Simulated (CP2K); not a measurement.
# C3H8OSi (SMILES C=CO[SiH2]C) at MNDO

Aim: the energy difference between two shapes of C3H8OSi at MNDO, from 2 runs. 

The calculation is run with CP2K 2026.2.

3 further runs of the same task are left out: 3 set aside as unsound or not needed.

## 1. Starting point

C3H8OSi: 13 atoms, total charge 0, spin state singlet. As SMILES, `C=CO[SiH2]C`. The shape comes from a force field and isn't a relaxed structure. This is one conformer, not always the lowest.

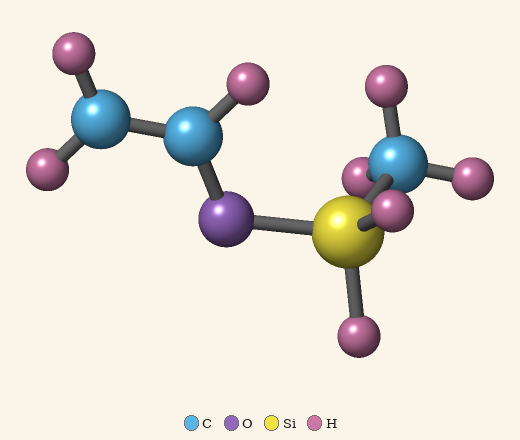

The structure, seen from a chosen angle (carbon blue, oxygen purple, silicon yellow, hydrogen pink).

## 2. The energy at MNDO

File run.inp:

```
&GLOBAL
   PROJECT run
   RUN_TYPE ENERGY
   PRINT_LEVEL MEDIUM
&END

&FORCE_EVAL
   METHOD QS
   &DFT
      &QS
         METHOD MNDO
         EPS_DEFAULT 1.0E-10
         &SE
            &COULOMB
               CUTOFF [angstrom] 50
               RC_RANGE [angstrom] 0
            &END
            &EXCHANGE
               CUTOFF [angstrom] 50
               RC_RANGE [angstrom] 0
            &END
         &END
      &END
      &POISSON
         PERIODIC NONE
         POISSON_SOLVER ANALYTIC
      &END
      # self-consistent field
      &SCF
         SCF_GUESS ATOMIC
         EPS_SCF 1.0E-06
         MAX_SCF 50
         &OT
            MINIMIZER DIIS
            PRECONDITIONER FULL_ALL
         &END
         &OUTER_SCF
            EPS_SCF 1.0E-06
            MAX_SCF 8
         &END
      &END
      &PRINT
         &MOMENTS
            PERIODIC F
            REFERENCE COM
            MAX_MOMENT 1
         &END
         &MO_CUBES
            NLUMO 1
            NHOMO -1
            WRITE_CUBE F
         &END
         &HIRSHFELD OFF
         &END
      &END
   &END
   # structure
   &SUBSYS
      # box in angstrom
      &CELL
         ABC 19.2 19 22.4
         PERIODIC NONE
      &END
      &COORD
         C     -0.699600    -0.261700     2.635300
         C     -0.096100    -0.301700     1.463200
         O     -0.769600    -0.638800     0.291200
         Si     0.151800    -0.669600    -1.151400
         C      0.406300     0.995300    -1.860500
         H     -1.813300    -0.401700     2.674000
         H     -0.206100     0.051600     3.543400
         H      1.010000    -0.089600     1.387400
         H     -0.717500    -1.448000    -2.079800
         H      1.372300    -1.388200    -0.935900
         H      1.010100     1.599000    -1.141500
         H     -0.510400     1.554900    -1.995500
         H      0.882500     0.963800    -2.815300
      &END
      &TOPOLOGY
         &CENTER_COORDINATES
         &END
      &END
   &END
&END
```

Command:

```console
$ OMP_NUM_THREADS=1 cp2k.psmp run.inp > run.out
```

The program printed (excerpt; [...] marks lines left out):

```text
CP2K| version string:                                       CP2K version 2026.2
[...]
 GLOBAL| Method name                                                        CP2K
[...]
 GLOBAL| Run type                                                         ENERGY
[...]
                             - Atoms:                                         13
[...]
                             - Spherical basis functions:                     28
[...]
 Number of electrons:                                                         30
[...]
     1 OT DIIS     0.15E+00    0.0     0.34309303       -26.4858524377 -2.65E+01
[...]
     7 OT DIIS     0.15E+00    0.0     0.00000098       -33.3519171151 -4.87E-10
  *** SCF run converged in     7 steps ***
  Core-core repulsion energy [eV]:                           2141.18984856879888
  Core Hamiltonian energy [eV]:                             -1407.21072853226769
  Two-electron integral energy [eV]:                        -3283.06187801309716
  Electronic energy [eV]:                                   -3048.74166753881673
  Total energy [eV]:                                         -907.55181897001762
  Atomic reference energy [eV]:                               905.04923596546917
  Heat of formation [kcal/mol]:                               -57.71093965211315
[...]
 SE_DIPOLE| Moment [Debye]         -1.68023540      -0.66602045       0.35459973
 SE_DIPOLE| Derivative [a.u.]       0.00000000       0.00000000       0.00000000
 *** WARNING in qs_scf_post_se.F:140 :: Printing of MO cube files not ***
 *** implemented for Semi-Empirical method.                           ***
 ENERGY| Total FORCE_EVAL ( QS ) energy [hartree]            -33.351917115062584
[...]
```

It took 0.85 s on 1 thread of Arm Neoverse V1, shared host.

## 3. The distorted shape at the same level

File run.inp:

```
&GLOBAL
  PROJECT run
  RUN_TYPE ENERGY
  PRINT_LEVEL MEDIUM
&END GLOBAL

&FORCE_EVAL
  METHOD QUICKSTEP
  &DFT
    &QS
      METHOD MNDO
      EPS_DEFAULT 1.0E-10
      &SE
        &COULOMB
          CUTOFF [angstrom] 50
          RC_RANGE [angstrom] 0
        &END COULOMB
        &EXCHANGE
          CUTOFF [angstrom] 50
          RC_RANGE [angstrom] 0
        &END EXCHANGE
      &END SE
    &END QS
    ! isolated system
    &POISSON
      PERIODIC NONE
      POISSON_SOLVER ANALYTIC
    &END POISSON
    &SCF
      SCF_GUESS ATOMIC
      EPS_SCF 1.0E-06
      MAX_SCF 50
      &OT
        MINIMIZER DIIS
        PRECONDITIONER FULL_ALL
      &END OT
      &OUTER_SCF
        EPS_SCF 1.0E-06
        MAX_SCF 8
      &END OUTER_SCF
    &END SCF
    ! extra output
    &PRINT
      &MOMENTS
        PERIODIC F
        REFERENCE COM
        MAX_MOMENT 1
      &END MOMENTS
      &MO_CUBES
        NLUMO 1
        NHOMO -1
        WRITE_CUBE F
      &END MO_CUBES
      &HIRSHFELD OFF
      &END HIRSHFELD
    &END PRINT
  &END DFT
  ! structure
  &SUBSYS
    &CELL
      ABC 19.2 19.1 22.4
      PERIODIC NONE
    &END CELL
    &COORD
      C     -0.731863    -0.262961     2.642164
      C     -0.055736    -0.334866     1.431318
      O     -0.778430    -0.641479     0.293173
      Si     0.165605    -0.676425    -1.144566
      C      0.409348     1.009834    -1.879870
      H     -1.803042    -0.398348     2.669098
      H     -0.217204     0.075688     3.536566
      H      1.025745    -0.079814     1.370918
      H     -0.723316    -1.429656    -2.058538
      H      1.366294    -1.390668    -0.918191
      H      1.029342     1.623516    -1.163901
      H     -0.529681     1.563536    -1.989355
      H      0.882558     0.979810    -2.824898
    &END COORD
    &TOPOLOGY
      &CENTER_COORDINATES
      &END CENTER_COORDINATES
    &END TOPOLOGY
  &END SUBSYS
&END FORCE_EVAL
```

Command:

```console
$ OMP_NUM_THREADS=1 cp2k.psmp run.inp > run.out
```

The program printed (excerpt; [...] marks lines left out):

```text
CP2K| version string:                                       CP2K version 2026.2
[...]
 GLOBAL| Method name                                                        CP2K
[...]
 GLOBAL| Run type                                                         ENERGY
[...]
                             - Atoms:                                         13
[...]
                             - Spherical basis functions:                     28
[...]
 Number of electrons:                                                         30
[...]
     1 OT DIIS     0.15E+00    0.0     0.34080651       -26.5293977898 -2.65E+01
[...]
     7 OT DIIS     0.15E+00    0.0     0.00000069       -33.3506264775 -1.63E-10
  *** SCF run converged in     7 steps ***
  Core-core repulsion energy [eV]:                           2134.34350511002322
  Core Hamiltonian energy [eV]:                             -1405.84132124216035
  Two-electron integral energy [eV]:                        -3272.03776560807864
  Electronic energy [eV]:                                   -3041.86020404619921
  Total energy [eV]:                                         -907.51669893617623
  Atomic reference energy [eV]:                               905.04923596546917
  Heat of formation [kcal/mol]:                               -56.90105236768738
[...]
 SE_DIPOLE| Moment [Debye]         -1.85263565      -0.55038225       0.48212268
 SE_DIPOLE| Derivative [a.u.]       0.00000000       0.00000000       0.00000000
 *** WARNING in qs_scf_post_se.F:140 :: Printing of MO cube files not ***
 *** implemented for Semi-Empirical method.                           ***
 ENERGY| Total FORCE_EVAL ( QS ) energy [hartree]            -33.350626477510794
[...]
```

Run time: 0.85 s. Hardware: 1 thread of Arm Neoverse V1, shared host.

## 4. What came out

At MNDO:

| quantity | value |
| --- | --- |
| first shape: total energy | -33.35192 Eh |
| first shape: dipole moment | 1.84 D |
| first shape: heat of formation | -57.7 kcal/mol |
| distorted shape: total energy | -33.35063 Eh |
| distorted shape: dipole moment | 1.99 D |
| distorted shape: heat of formation | -56.9 kcal/mol |
| energy change with the atoms displaced | 0.035 eV |

With the atoms displaced the energy rises by 0.04 eV (0.8 kcal/mol). The first shape isn't relaxed at this level, so the change isn't measured from a minimum.
